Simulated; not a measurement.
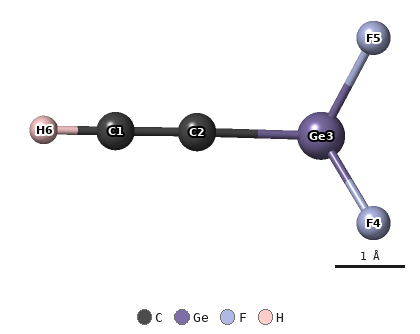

*The starting structure (ball-and-stick view, seen on its broad side; atoms are numbered from 1 in the order of the input). Sticks mark near contacts.*

Bond lengths as drawn: C–C 1.21 Å, C–Ge 1.89 Å, C–H 1.07 Å and F–Ge 1.73 Å.

## Run report: C$_{2}$HF$_{2}$Ge, geometry relaxation

System: C$_{2}$HF$_{2}$Ge, multiplicity 2, SMILES C#[C][Ge]([F])[F].
Method: PBE0/def2-SVP, UKS.

The geometry comes from this level: PBE0-D4/def2-TZVP. Figures and captions count atoms from 1; the log counts them from 0 in places.

Log:
```
The last accepted step is kept in runs//last_step.txt (removed where the run ends without a failure and the disk answers)
Functional definition: PBE0
  name "PBE0"
  parameter a = 0.25
  parameter kappa = 0.804
  parameter beta = 0.06672455060314922
  exchange = (1 - a)*pbe_x(kappa = kappa, mu = beta*pi^2/3) + a*exact_x
  correlation = pbe_c(beta = beta)
995 factors; integrals over basis functions are off by at most 3.9e-4 eV
mean field evaluation 1: about -64006.5812 eV, gradient 3.9e1 eV
mean field evaluation 2: about -63998.7278 eV, gradient 6.0e1 eV
mean field evaluation 4: about -64012.9137 eV, gradient 5.8e0 eV
mean field evaluation 8: about -64013.0996 eV, gradient 1.6e-1 eV
mean field evaluation 16: about -64013.0997 eV, gradient 8.7e-4 eV
mean field -64013.09974002 eV, -2352.4380258085 hartree, gradient 7.8e-5 eV, S^2 0.752139; 0 other end points of the search recorded, 0 dependent functions left out
the calculation of the forces begins
reference -64013.09976370 eV, -2352.4380266787 hartree; 32, 31 occupied and 61, 62 virtual orbitals, 995 factors
relax step   1: F+E_penalty+E_count = -64013.09974002 eV  Δ(F+E_penalty+E_count) = +0.000e0 eV  max|allowed force component| = 1.113e0 eV/Å  Δτ_max = 0.0000 Å  (34 SCF iters, accepted)
these checks for a lower state are left out or cut short: starts, cluster_reference, orbital_swaps, neighbouring_geometries, increment
995 factors; integrals over basis functions are off by at most 4.0e-4 eV
mean field -64013.10954679 eV, -2352.4383862004 hartree, gradient 1.6e-5 eV, S^2 0.752224; 0 other end points of the search recorded, 0 dependent functions left out
the calculation of the forces begins
reference -64013.10957044 eV, -2352.4383870697 hartree; 32, 31 occupied and 61, 62 virtual orbitals, 995 factors
relax step   2: F+E_penalty+E_count = -64013.10954679 eV  Δ(F+E_penalty+E_count) = -9.807e-3 eV  max|allowed force component| = 1.266e-1 eV/Å  Δτ_max = 0.0178 Å  (41 SCF iters, accepted)
these checks for a lower state are left out or cut short: starts, cluster_reference, orbital_swaps, neighbouring_geometries, increment
995 factors; integrals over basis functions are off by at most 4.0e-4 eV
mean field evaluation 32: about -64013.1099 eV, gradient 1.4e-5 eV
mean field -64013.10986466 eV, -2352.4383978819 hartree, gradient 1.4e-5 eV, S^2 0.752223; 0 other end points of the search recorded, 0 dependent functions left out
the calculation of the forces begins
reference -64013.10988830 eV, -2352.4383987508 hartree; 32, 31 occupied and 61, 62 virtual orbitals, 995 factors
relax step   3: F+E_penalty+E_count = -64013.10986466 eV  Δ(F+E_penalty+E_count) = -3.179e-4 eV  max|allowed force component| = 2.172e-2 eV/Å  Δτ_max = 0.0038 Å  (34 SCF iters, accepted)
these checks for a lower state are left out or cut short: starts, cluster_reference, orbital_swaps, neighbouring_geometries, increment
995 factors; integrals over basis functions are off by at most 4.0e-4 eV
mean field -64013.10989660 eV, -2352.4383990559 hartree, gradient 7.5e-5 eV, S^2 0.752222; 0 other end points of the search recorded, 0 dependent functions left out
the calculation of the forces begins
reference -64013.10992024 eV, -2352.4383999246 hartree; 32, 31 occupied and 61, 62 virtual orbitals, 995 factors
relax step   4: F+E_penalty+E_count = -64013.10989660 eV  Δ(F+E_penalty+E_count) = -3.195e-5 eV  max|allowed force component| = 1.136e-2 eV/Å  Δτ_max = 0.0016 Å  (29 SCF iters, accepted)
these checks for a lower state are left out or cut short: starts, cluster_reference, orbital_swaps, neighbouring_geometries, increment
995 factors; integrals over basis functions are off by at most 4.0e-4 eV
mean field -64013.10990854 eV, -2352.4383994945 hartree, gradient 5.0e-5 eV, S^2 0.752217; 0 other end points of the search recorded, 0 dependent functions left out
the calculation of the forces begins
reference -64013.10993218 eV, -2352.4384003632 hartree; 32, 31 occupied and 61, 62 virtual orbitals, 995 factors
relax step   5: F+E_penalty+E_count = -64013.10990854 eV  Δ(F+E_penalty+E_count) = -1.193e-5 eV  max|allowed force component| = 1.148e-2 eV/Å  Δτ_max = 0.0014 Å  (29 SCF iters, accepted)
these checks for a lower state are left out or cut short: starts, cluster_reference, orbital_swaps, neighbouring_geometries, increment
995 factors; integrals over basis functions are off by at most 3.9e-4 eV
mean field -64013.10992663 eV, -2352.4384001592 hartree, gradient 1.5e-5 eV, S^2 0.752203; 0 other end points of the search recorded, 0 dependent functions left out
the calculation of the forces begins
reference -64013.10995027 eV, -2352.4384010281 hartree; 32, 31 occupied and 61, 62 virtual orbitals, 995 factors
relax step   6: F+E_penalty+E_count = -64013.10992663 eV  Δ(F+E_penalty+E_count) = -1.809e-5 eV  max|allowed force component| = 2.768e-3 eV/Å  Δτ_max = 0.0045 Å  (34 SCF iters, accepted)
995 factors; integrals over basis functions are off by at most 3.9e-4 eV
mean field evaluation 64: about -64013.1099 eV, gradient 1.2e-3 eV
```

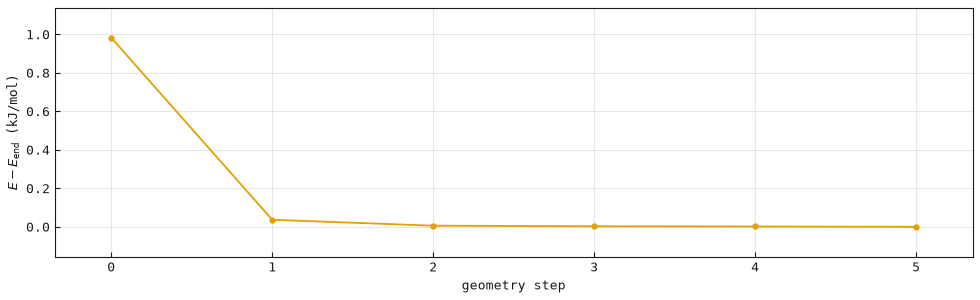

*Progress of the relaxation, step by step (the first geometry is step 0 here and step 1 in the log).*

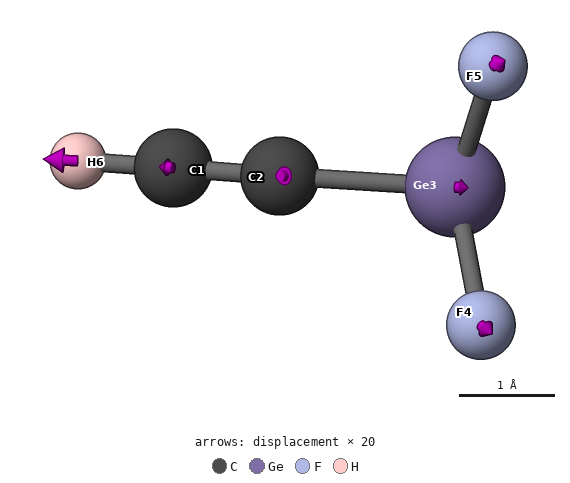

*The starting structure with the displacements as pink arrows, magnified 20 times (ball-and-stick view, seen at a tilt). The two geometries are laid on each other by the best rigid fit.*

The largest move after the best rigid fit is that of H6, 0.019 Å. By element the largest moves are H 0.019 Å, C 0.010 Å, F 0.010 Å, Ge 0.008 Å. Among the contacts that change: C1–C2 1.206 → 1.217 Å, C1–H6 1.067 → 1.077 Å, Ge3–F4 1.728 → 1.734 Å. The energy falls by 0.98 kJ/mol in 5 geometry steps. The largest force component goes from 1.1 to 0.0028 eV/Å. (Atoms are counted from 1 in the order of the input.)

```
mean field -64013.10992663 eV, -2352.4384001592 hartree, gradient 1.5e-5 eV, S^2 0.752203; 1 other end points of the search recorded, 0 dependent functions left out
the calculation of the forces begins
reference -64013.10995027 eV, -2352.4384010281 hartree; 32, 31 occupied and 61, 62 virtual orbitals, 995 factors
Total energy: -64013.10995027 eV, -2352.4384010281 hartree
Atom 0 at    -0.191248     0.521048     1.701034 Å, force     0.001796    -0.001098     0.000128 eV/Å
Atom 1 at    -0.139786     0.208342     0.525899 Å, force    -0.001187     0.000095    -0.002768 eV/Å
Atom 2 at    -0.290032    -0.141167    -1.330640 Å, force     0.000112     0.000345     0.001867 eV/Å
Atom 3 at    -0.275427    -1.857940    -1.571645 Å, force     0.000004    -0.000227    -0.000149 eV/Å
Atom 4 at     1.148394     0.423723    -2.116412 Å, force     0.000190     0.000042    -0.000223 eV/Å
Atom 5 at    -0.209902     0.782094     2.745564 Å, force    -0.000915     0.000843     0.001146 eV/Å
Dipole moment:    -0.349699     0.321023     0.430542 e Å
```

Trajectory as extended XYZ (Å, eV, eV/Å), 6 frames, from step=1 to step=6:
```
6
Properties=species:S:1:pos:R:3:forces:R:3 step=1 energy=-64013.09974
C    -0.1901    0.5184    1.6929   -0.0287   0.2093   0.8019
C    -0.1314    0.2042    0.5303    0.0275  -0.2832  -1.1132
Ge   -0.2896   -0.1397   -1.3231   -0.1206   0.0891   0.0437
F    -0.2766   -1.8506   -1.5651   -0.0031  -0.1715  -0.0331
F     1.1429    0.4241   -2.1082    0.1369   0.0562  -0.0864
H    -0.2132    0.7797    2.7270   -0.0121   0.1000   0.3872
6
Properties=species:S:1:pos:R:3:forces:R:3 step=2 energy=-64013.10955
C    -0.1914    0.5214    1.7023    0.0123  -0.0379  -0.1266
C    -0.1325    0.2044    0.5281   -0.0043   0.0176   0.0627
Ge   -0.2870   -0.1423   -1.3275   -0.0767   0.0541   0.0192
F    -0.2774   -1.8557   -1.5745    0.0064  -0.0766  -0.0076
F     1.1449    0.4236   -2.1187    0.0661   0.0208  -0.0303
H    -0.2146    0.7847    2.7440   -0.0037   0.0220   0.0825
6
Properties=species:S:1:pos:R:3:forces:R:3 step=3 energy=-64013.10986
C    -0.1912    0.5210    1.7011    0.0081  -0.0080  -0.0122
C    -0.1343    0.2052    0.5268   -0.0142   0.0140   0.0217
Ge   -0.2899   -0.1410   -1.3295   -0.0062   0.0073   0.0121
F    -0.2762   -1.8567   -1.5727   -0.0027  -0.0216  -0.0057
F     1.1467    0.4236   -2.1172    0.0157   0.0085  -0.0127
H    -0.2131    0.7840    2.7453   -0.0007  -0.0003  -0.0032
6
Properties=species:S:1:pos:R:3:forces:R:3 step=4 energy=-64013.10990
C    -0.1914    0.5213    1.7018    0.0066  -0.0014   0.0114
C    -0.1348    0.2057    0.5276   -0.0067   0.0027  -0.0059
Ge   -0.2890   -0.1414   -1.3290    0.0019  -0.0020  -0.0033
F    -0.2768   -1.8577   -1.5739    0.0012   0.0032   0.0018
F     1.1471    0.4241   -2.1187   -0.0018  -0.0016   0.0030
H    -0.2131    0.7842    2.7460   -0.0012  -0.0009  -0.0070
6
Properties=species:S:1:pos:R:3:forces:R:3 step=5 energy=-64013.10991
C    -0.1914    0.5212    1.7016    0.0055  -0.0007   0.0115
C    -0.1360    0.2063    0.5272   -0.0053   0.0009  -0.0101
Ge   -0.2893   -0.1413   -1.3294    0.0007  -0.0007  -0.0010
F    -0.2765   -1.8578   -1.5733    0.0009   0.0015   0.0012
F     1.1474    0.4240   -2.1181   -0.0006  -0.0010   0.0018
H    -0.2123    0.7837    2.7458   -0.0013   0.0000  -0.0034
6
Properties=species:S:1:pos:R:3:forces:R:3 step=6 energy=-64013.10993
C    -0.1912    0.5210    1.7010    0.0018  -0.0011   0.0001
C    -0.1398    0.2083    0.5259   -0.0012   0.0001  -0.0028
Ge   -0.2900   -0.1412   -1.3306    0.0001   0.0003   0.0019
F    -0.2754   -1.8579   -1.5716    0.0000  -0.0002  -0.0001
F     1.1484    0.4237   -2.1164    0.0002   0.0000  -0.0002
H    -0.2099    0.7821    2.7456   -0.0009   0.0008   0.0011
```

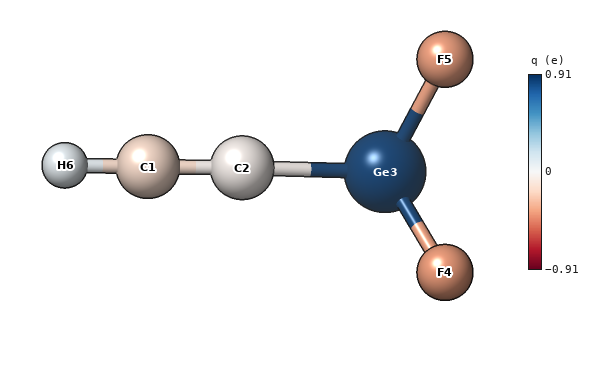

*Mulliken charges, as the colour of each atom (ball-and-stick view, seen on its broad side; atoms are numbered from 1 in the order of the input).*

By element: C −0.15 to −0.04, Ge +0.87, F −0.37 and H +0.07 e.

The run was set up as follows.

Input:
```yaml
crystal:
  periodic: [false, false, false]
  atoms:
    - {symbol: C, position_ang: [-0.190100, 0.518400, 1.692900]}
    - {symbol: C, position_ang: [-0.131400, 0.204200, 0.530300]}
    - {symbol: Ge, position_ang: [-0.289600, -0.139700, -1.323100]}
    - {symbol: F, position_ang: [-0.276600, -1.850600, -1.565100]}
    - {symbol: F, position_ang: [1.142900, 0.424100, -2.108200]}
    - {symbol: H, position_ang: [-0.213200, 0.779700, 2.727000]}
basis:
  gaussian:
    orbitals: def2-SVP
magnetization:
  spin_polarized: true
  initial_magnetization: 1
hamiltonian:
  xc: pbe0
relax: {}
```

Launched with:
```bash
dft run molecule.yaml --threads 1 --pin off --max-ram 3480MiB --events-out events.jsonl --progress --plain --runs-dir runs
```

Summary:

| quantity | value |
| --- | --- |
| outcome | converged |
| total energy | −2352.438401 hartree |
| basis functions | 93 |
| largest force | 0.003 eV/Å |
| ⟨S²⟩ | 0.752 |
| SCF solution under orbital rotations | stable |
| dipole moment | 3.08 D |
| hardware | 1 thread of Arm Neoverse V1, 24 GiB of memory available, shared host |
| wall time | 49 s |
| peak memory | 0.28 GiB |
